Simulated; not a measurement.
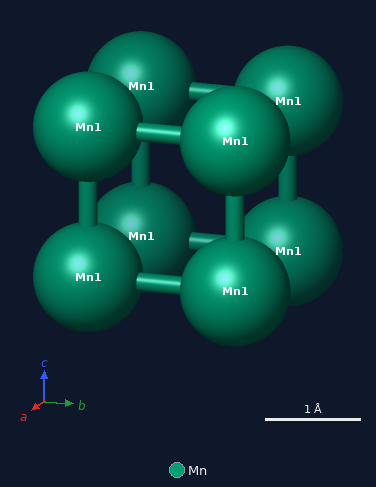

**Figure 1.** The structure as given in the input (ball-and-stick view of the cell of the calculation, seen slightly off an axis; atoms are numbered from 1 in the order of the input). An atom can appear more than once, as a periodic image.

Single-point calculation of Mn

The run: single-point calculation of Mn (Pm-3m, 1 atom in the cell). Method and program: DFT, LDA, plane waves, norm-conserving potentials, Ueff = 4 eV on Mn f.

**Input file**
```yaml
crystal:
  lattice:
    - [1.6424929516, 0.0, 0.0]
    - [0.0, 1.6424929516, 0.0]
    - [0.0, 0.0, 1.6424929516]
  atoms:
    - { symbol: Mn, position: [0.0, 0.0, 0.0], spin: 3.0 }
magnetization:
  spin_polarized: true
kpoints:
  mp_grid: { grid: [19, 19, 19] }
scf:
  occupations: { method: fermi_dirac, width: 0.1 }
  max_iter: 100
hamiltonian:
  xc: lda
  pseudopotentials: { kind: nc }
  hubbard: { sites: [{ species: Mn, l: f, u_eff: 4.0 }] }
output:
  forces: true
  stress: true
  eigenvalues: true
```

Launch command:
```bash
dft run input.yaml --threads 1 --pin off --max-ram 3072MiB --backend cpu --events-out ev --progress --plain --runs-dir out
```

**Log**
```
Error: inconsistent input (hamiltonian.hubbard.sites[].l, hamiltonian.hubbard.sites[].shell): the file of Mn doesn't list 4f, and it can't be added: PBE doesn't bind the shell 4f of the free atom, whose level lies at +1.09 eV. Type an atom or ion with it (hamiltonian.pseudopotentials.projection_atoms), take another file or name another shell
```

**What the run reported**

- outcome: refused by the program
- space group (tolerance 0.01 Å): Pm-3m (221)
- hardware: 1 thread of Arm Neoverse V1, 112 GiB of memory available, shared host

**What went wrong**

This input holds a deliberate fault: a U on a shell that isn't there (`hamiltonian.hubbard`). The program refused the input: “inconsistent input (hamiltonian.hubbard.sites[].l, hamiltonian.hubbard.sites[].shell): the file of Mn doesn't list 4f, and it can't be added: PBE doesn't bind the shell 4f of the free atom, whose level lies at +1.09 eV …”

Time and hardware: the run behind this lasted 0.07 s of wall time on one thread of Arm Neoverse V1. The machine was shared with other jobs. The program was a development build.
